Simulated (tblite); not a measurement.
## Geometry relaxation, with input and output: C4H14N2Si (part 1 of 4)

C4H14N2Si, computed with GFN2-xTB geometry optimisation, gas phase (tblite 0.8.0).

It belongs to a series of runs on one base structure; here: H on N replaced by tBu.

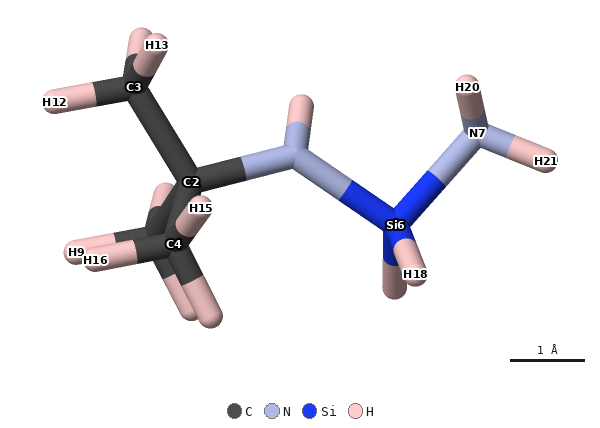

**Figure 1.** The starting structure (stick view, seen on its broad side; atoms are numbered from 1 in the order of the input).

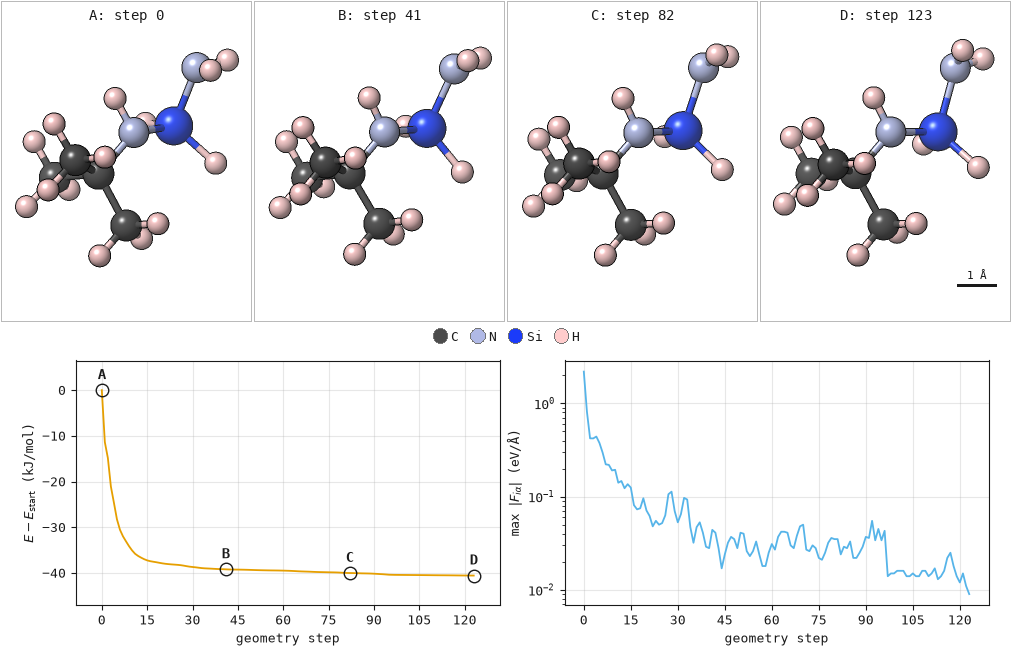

**Figure 2.** Frames of the relaxation (ball-and-stick view, seen at a tilt) above the curves, on which the letters mark them (steps are counted from 0).

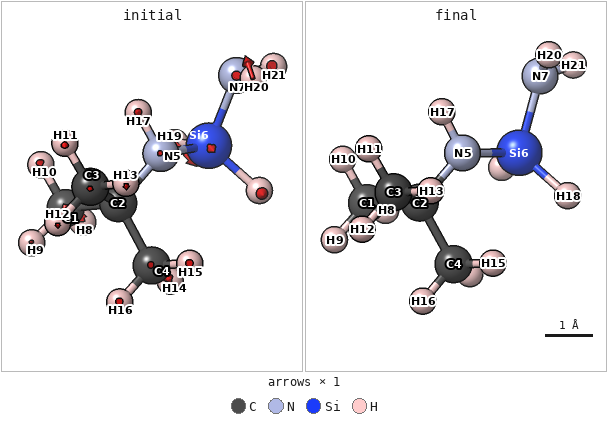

**Figure 3.** Before (left) and after (right) the relaxation, at one scale (ball-and-stick view, seen at a tilt). The red arrows give the displacements, at true length. The largest move after the best rigid fit is that of H19, 0.74 Å. By element the largest moves are H 0.74 Å, Si 0.29 Å, N 0.26 Å, C 0.16 Å. Among the contacts that change: Si6–N7 1.688 → 1.729 Å, N5–Si6 1.676 → 1.716 Å, C3–H12 1.107 → 1.087 Å, C2–N5 1.465 → 1.449 Å. Among the angles that change: Si6–N7–H20 106.5° → 117.2°, Si6–N5–H17 104.7° → 114.6°, Si6–N7–H21 108.5° → 116.2°. Over 123 geometry steps the energy falls by 40.6 kJ/mol. The largest force component goes from 2.2 to 0.009 eV/Å. (Atoms are counted from 1 in the order of the input.)

These pictures come from the run below.

## Input
```
{"job": {"kind": "relax", "xc": "GFN2-xTB", "basis": "xTB"}, "charge": 0, "multiplicity": 1}
C     -0.894900    -1.419300     0.869800
C     -0.784800    -0.065000     0.126900
C     -1.864000    -0.006000    -0.944700
C     -1.009000     1.097700     1.113900
N      0.510400     0.045600    -0.549000
Si     2.070300     0.143200     0.056900
N      2.878900     0.200300    -1.423400
H     -0.172000    -1.498300     1.691600
H     -1.896500    -1.536100     1.310400
H     -0.748800    -2.260900     0.192900
H     -1.776900    -0.822800    -1.672700
H     -2.877200    -0.078800    -0.504000
H     -1.832100     0.943000    -1.494000
H     -0.293100     1.064200     1.952900
H     -0.915100     2.071000     0.626700
H     -2.016900     1.043700     1.568000
H      0.561000    -0.657900    -1.282700
H      2.289000     1.411000     0.765300
H      2.437600    -1.082800     0.786300
H      2.479900     0.970100    -1.938400
H      3.845200     0.455100    -1.253100
```

The first line tells a small driver script what to run in tblite; the rest is the geometry in Å.

Launch command:
```bash
OMP_NUM_THREADS=1 python <driver script> task.json out
```

## Log
```
step      E/eV     max force
  0    -634.35290    2.197
  1    -634.47073    0.871
  2    -634.50673    0.495
  3    -634.57144    0.537
  4    -634.60814    0.491
  5    -634.64565    0.401
  6    -634.66946    0.343
  7    -634.68440    0.282
  8    -634.69581    0.269
  9    -634.70672    0.218
 10    -634.71628    0.254
 11    -634.72393    0.172
 12    -634.72888    0.160
 13    -634.73276    0.132
 14    -634.73622    0.149
 15    -634.73894    0.131
 16    -634.74076    0.094
 17    -634.74197    0.090
 18    -634.74310    0.084
 19    -634.74441    0.099
 20    -634.74565    0.072
 21    -634.74664    0.063
 22    -634.74740    0.064
 23    -634.74801    0.074
 24    -634.74851    0.067
 25    -634.74903    0.056
 26    -634.74973    0.078
 27    -634.75076    0.115
 28    -634.75203    0.115
 29    -634.75314    0.076
 30    -634.75393    0.057
 31    -634.75465    0.066
 32    -634.75554    0.101
 33    -634.75640    0.095
 34    -634.75695    0.055
 35    -634.75730    0.041
 36    -634.75764    0.060
 37    -634.75804    0.067
 38    -634.75841    0.053
 39    -634.75869    0.033
 40    -634.75893    0.035
 41    -634.75922    0.049
 42    -634.75950    0.045
 43    -634.75968    0.029
 44    -634.75978    0.020
 45    -634.75985    0.027
 46    -634.75996    0.039
 47    -634.76010    0.047
 48    -634.76028    0.045
 49    -634.76049    0.034
 50    -634.76073    0.042
 51    -634.76096    0.041
 52    -634.76115    0.026
 53    -634.76131    0.026
 54    -634.76145    0.027
 55    -634.76159    0.035
 56    -634.76170    0.027
 57    -634.76178    0.022
 58    -634.76187    0.022
 59    -634.76200    0.029
 60    -634.76216    0.034
 61    -634.76236    0.036
 62    -634.76259    0.037
 63    -634.76289    0.043
 64    -634.76326    0.048
 65    -634.76366    0.051
 66    -634.76397    0.038
 67    -634.76420    0.028
 68    -634.76441    0.039
 69    -634.76467    0.048
 70    -634.76498    0.053
 71    -634.76525    0.035
 72    -634.76546    0.027
 73    -634.76561    0.038
 74    -634.76577    0.034
 75    -634.76594    0.028
 76    -634.76606    0.023
 77    -634.76619    0.031
 78    -634.76640    0.040
 79    -634.76675    0.048
 80    -634.76716    0.042
 81    -634.76747    0.040
 82    -634.76763    0.026
 83    -634.76774    0.029
 84    -634.76790    0.030
 85    -634.76813    0.045
 86    -634.76835    0.028
 87    -634.76848    0.031
 88    -634.76862    0.033
 89    -634.76882    0.036
 90    -634.76916    0.047
 91    -634.76955    0.048
 92    -634.76997    0.060
 93    -634.77035    0.045
 94    -634.77091    0.054
 95    -634.77147    0.043
 96    -634.77166    0.052
 97    -634.77180    0.019
 98    -634.77187    0.020
 99    -634.77193    0.021
100    -634.77199    0.020
101    -634.77205    0.021
102    -634.77211    0.017
103    -634.77217    0.017
104    -634.77222    0.015
105    -634.77227    0.018
106    -634.77232    0.019
107    -634.77239    0.016
108    -634.77246    0.019
109    -634.77254    0.018
110    -634.77261    0.019
111    -634.77267    0.016
112    -634.77272    0.019
113    -634.77276    0.014
114    -634.77280    0.015
115    -634.77286    0.019
116    -634.77293    0.023
117    -634.77302    0.027
118    -634.77310    0.022
119    -634.77318    0.020
120    -634.77325    0.014
121    -634.77329    0.016
122    -634.77333    0.011
123    -634.77336    0.010
```

## Trajectory as extended XYZ (Å, eV, eV/Å), 39 of the 124 frames kept, from step=0 to step=123
```
21
Properties=species:S:1:pos:R:3:forces:R:3 step=0 energy=-634.35290
C    -0.8949   -1.4193    0.8698   -0.3440   0.0660   0.4090
C    -0.7848   -0.0650    0.1269    0.3110  -0.1480   0.2880
C    -1.8640   -0.0060   -0.9447   -0.9650   0.0820  -0.3740
C    -1.0090    1.0977    1.1139    0.0240  -0.0830   0.5410
N     0.5104    0.0456   -0.5490   -1.8950  -0.2830  -0.3060
Si    2.0703    0.1432    0.0569    0.1250  -0.0290   2.1930
N     2.8789    0.2003   -1.4234    1.3770   0.4300  -0.9020
H    -0.1720   -1.4983    1.6916   -0.0940   0.1430  -0.3540
H    -1.8965   -1.5361    1.3104    0.2790   0.1320  -0.1510
H    -0.7488   -2.2609    0.1929    0.1180   0.1680  -0.0330
H    -1.7769   -0.8228   -1.6727    0.1260   0.1980   0.2300
H    -2.8772   -0.0788   -0.5040    0.5370   0.0030  -0.0950
H    -1.8321    0.9430   -1.4940    0.1560  -0.2470   0.1520
H    -0.2931    1.0642    1.9529   -0.1640  -0.0630  -0.4980
H    -0.9151    2.0710    0.6267    0.0600  -0.2830  -0.0400
H    -2.0169    1.0437    1.5680    0.4610  -0.0900  -0.3840
H     0.5610   -0.6579   -1.2827   -0.4020   0.2200  -0.1130
H     2.2890    1.4110    0.7653   -0.1490  -0.1330   0.3340
H     2.4376   -1.0828    0.7863    0.3040   0.2290   0.0650
H     2.4799    0.9701   -1.9384    0.0630  -0.0370  -0.5320
H     3.8452    0.4551   -1.2531    0.0730  -0.2740  -0.4300
21
Properties=species:S:1:pos:R:3:forces:R:3 step=3 energy=-634.57144
C    -0.9094   -1.4175    0.8805   -0.0280   0.0790  -0.1030
C    -0.8083   -0.0749    0.1399    0.1730   0.0740  -0.1810
C    -1.8929   -0.0039   -0.9502    0.2340  -0.0220   0.1830
C    -1.0039    1.0888    1.1219   -0.0010  -0.1560  -0.1930
N     0.4661    0.0413   -0.5471   -0.0550  -0.1590   0.0110
Si    2.0495    0.1432    0.1052    0.1240   0.1230  -0.3470
N     2.9064    0.2196   -1.4200    0.1110   0.4210   0.3150
H    -0.1730   -1.4867    1.6731    0.0890   0.1040   0.0510
H    -1.8943   -1.5282    1.3088   -0.2410  -0.0540   0.1500
H    -0.7410   -2.2431    0.1939    0.0150  -0.0020  -0.0750
H    -1.7687   -0.8139   -1.6611    0.0060  -0.0970  -0.0430
H    -2.8678   -0.0803   -0.5011   -0.3810  -0.0160   0.0910
H    -1.8212    0.9341   -1.4882    0.0300   0.0990  -0.0180
H    -0.2899    1.0575    1.9322    0.2250  -0.1140   0.0720
H    -0.9088    2.0467    0.6233    0.0960   0.0070  -0.1650
H    -1.9968    1.0345    1.5465   -0.2190  -0.0460   0.0970
H     0.5218   -0.6451   -1.2977   -0.3110   0.2340  -0.0090
H     2.2763    1.4101    0.8044   -0.1880  -0.1030   0.3300
H     2.4680   -1.0756    0.8026    0.2040   0.1310   0.1180
H     2.4920    0.9647   -1.9805    0.3050  -0.3540  -0.0410
H     3.8871    0.4457   -1.2868   -0.1870  -0.1500  -0.2410
21
Properties=species:S:1:pos:R:3:forces:R:3 step=6 energy=-634.66946
C    -0.9261   -1.4127    0.8828    0.0310  -0.0630   0.0250
C    -0.8226   -0.0802    0.1393    0.1660   0.0320   0.0330
C    -1.9042   -0.0044   -0.9391   -0.0250  -0.0120  -0.0460
C    -0.9991    1.0721    1.1152   -0.0510   0.1340   0.0940
N     0.4483    0.0290   -0.5396    0.1940  -0.0200  -0.0640
Si    2.0368    0.1560    0.1048    0.2430   0.0710   0.0530
N     2.9286    0.2694   -1.3775    0.0830  -0.0220  -0.1020
H    -0.1675   -1.4628    1.6599   -0.0620   0.0360   0.0720
H    -1.9143   -1.5272    1.3225    0.0600  -0.0840   0.0210
H    -0.7345   -2.2260    0.1879   -0.1130  -0.1090  -0.0060
H    -1.7627   -0.8146   -1.6522   -0.1320  -0.0440   0.0080
H    -2.8936   -0.0822   -0.4931    0.0150   0.0400  -0.1160
H    -1.8094    0.9340   -1.4820   -0.1110   0.0030   0.0550
H    -0.2652    1.0365    1.9159   -0.0160  -0.0880  -0.0270
H    -0.8918    2.0215    0.6019    0.0420   0.0590  -0.0740
H    -1.9980    1.0209    1.5367   -0.0330   0.0520   0.1430
H     0.4487   -0.6120   -1.3223    0.0140   0.0740  -0.1450
H     2.2385    1.3954    0.8824   -0.2470  -0.2000   0.1280
H     2.5202   -1.0481    0.8292    0.0090   0.2970  -0.1010
H     2.5342    0.9279   -2.0330    0.0400  -0.0620  -0.0640
H     3.9247    0.4243   -1.3402   -0.1070  -0.0910   0.1130
21
Properties=species:S:1:pos:R:3:forces:R:3 step=10 energy=-634.71628
C    -0.9268   -1.4171    0.8848    0.0170   0.0200  -0.0090
C    -0.8136   -0.0801    0.1403   -0.1030  -0.0580  -0.0590
C    -1.9059   -0.0067   -0.9370    0.0140   0.0030  -0.0100
C    -1.0003    1.0782    1.1178    0.0670  -0.0980  -0.0860
N     0.4646    0.0190   -0.5422   -0.1650   0.0270   0.0180
Si    2.0542    0.1755    0.1000   -0.1940   0.0260  -0.1620
N     2.9452    0.2861   -1.3755   -0.0080  -0.1010  -0.0550
H    -0.1751   -1.4493    1.6682    0.0190  -0.0920   0.0200
H    -1.9109   -1.5406    1.3316    0.0160   0.0270  -0.0130
H    -0.7521   -2.2365    0.1894    0.0090  -0.0190   0.0780
H    -1.7855   -0.8228   -1.6471   -0.0240   0.0050  -0.0260
H    -2.9017   -0.0758   -0.5070    0.0270   0.0030   0.0740
H    -1.8249    0.9356   -1.4717   -0.0070   0.0120  -0.0530
H    -0.2567    1.0143    1.9058   -0.0130   0.0700   0.0390
H    -0.8773    2.0182    0.5847   -0.0230   0.0010   0.1090
H    -1.9968    1.0278    1.5561    0.1150   0.0800  -0.0210
H     0.4230   -0.5752   -1.3610    0.1770   0.0970  -0.0130
H     2.1691    1.3592    0.9538   -0.1270   0.0850   0.0780
H     2.5577   -0.9881    0.8297    0.1350  -0.0950   0.0380
H     2.5620    0.8988   -2.0770    0.0320   0.0120  -0.0290
H     3.9430    0.3966   -1.3441    0.0350  -0.0040   0.0820
21
Properties=species:S:1:pos:R:3:forces:R:3 step=13 energy=-634.73276
C    -0.9238   -1.4191    0.8860   -0.0370  -0.0320   0.0210
C    -0.8188   -0.0858    0.1357    0.0380   0.0010  -0.0180
C    -1.9073   -0.0073   -0.9403   -0.0760  -0.0050  -0.0060
C    -0.9940    1.0738    1.1130    0.0140   0.0060   0.0340
N     0.4565    0.0207   -0.5450    0.0230   0.0480  -0.0610
Si    2.0443    0.1839    0.0880    0.0330  -0.0220   0.0760
N     2.9484    0.2744   -1.3873   -0.0290   0.0040   0.0770
H    -0.1770   -1.4574    1.6747    0.0390  -0.0310  -0.0380
H    -1.9054   -1.5427    1.3325   -0.0840   0.0440   0.0350
H    -0.7588   -2.2464    0.1998    0.0640  -0.0250   0.0070
H    -1.7991   -0.8253   -1.6495    0.0160   0.0090  -0.0390
H    -2.8985   -0.0724   -0.5046   -0.0720  -0.0090   0.1020
H    -1.8335    0.9367   -1.4743    0.0420  -0.0170  -0.0430
H    -0.2572    1.0151    1.9069    0.0660   0.0090   0.0050
H    -0.8752    2.0200    0.5925    0.0310   0.0010   0.0080
H    -1.9830    1.0415    1.5629   -0.0320  -0.0090  -0.0260
H     0.4419   -0.5525   -1.3781    0.0110   0.0380  -0.0330
H     2.1271    1.3532    0.9805   -0.0820  -0.0020  -0.0910
H     2.5822   -0.9729    0.8274    0.0380   0.0250  -0.0680
H     2.5739    0.8926   -2.0927    0.1180  -0.0410   0.0420
H     3.9485    0.3869   -1.3286   -0.1230   0.0080   0.0180
21
Properties=species:S:1:pos:R:3:forces:R:3 step=16 energy=-634.74076
C    -0.9270   -1.4229    0.8882    0.0120   0.0140  -0.0240
C    -0.8197   -0.0890    0.1314    0.0100   0.0220   0.0270
C    -1.9167   -0.0085   -0.9409    0.0180  -0.0080   0.0410
C    -0.9883    1.0709    1.1136   -0.0080   0.0300   0.0200
N     0.4535    0.0272   -0.5522    0.0310  -0.0030   0.0030
Si    2.0387    0.1862    0.0896   -0.0120  -0.0160   0.0560
N     2.9459    0.2697   -1.3814   -0.0140  -0.0010   0.0310
H    -0.1736   -1.4646    1.6721   -0.0220   0.0160  -0.0260
H    -1.9122   -1.5376    1.3371    0.0450   0.0210  -0.0190
H    -0.7545   -2.2534    0.2067   -0.0170  -0.0060  -0.0010
H    -1.8050   -0.8247   -1.6543   -0.0440   0.0210   0.0340
H    -2.9053   -0.0716   -0.4907    0.0360   0.0070  -0.0200
H    -1.8329    0.9339   -1.4803   -0.0250  -0.0490   0.0280
H    -0.2484    1.0155    1.9068    0.0090  -0.0350  -0.0310
H    -0.8690    2.0193    0.5970    0.0410  -0.0070  -0.0280
H    -1.9785    1.0465    1.5621   -0.0110  -0.0400  -0.0070
H     0.4498   -0.5339   -1.3931   -0.0470   0.0100  -0.0360
H     2.0924    1.3511    0.9867   -0.0390   0.0270  -0.0810
H     2.6036   -0.9623    0.8194    0.0060   0.0040  -0.0430
H     2.5955    0.8836   -2.0995   -0.0220   0.0150   0.0010
H     3.9425    0.3817   -1.3189    0.0500  -0.0230   0.0740
```

Cost: the GFN2-xTB geometry optimisation behind this (21 atoms in its input) needed 0.92 s of wall time on one thread of Arm Neoverse V1, with a peak memory of 0.18 GiB. The host was shared with other jobs.
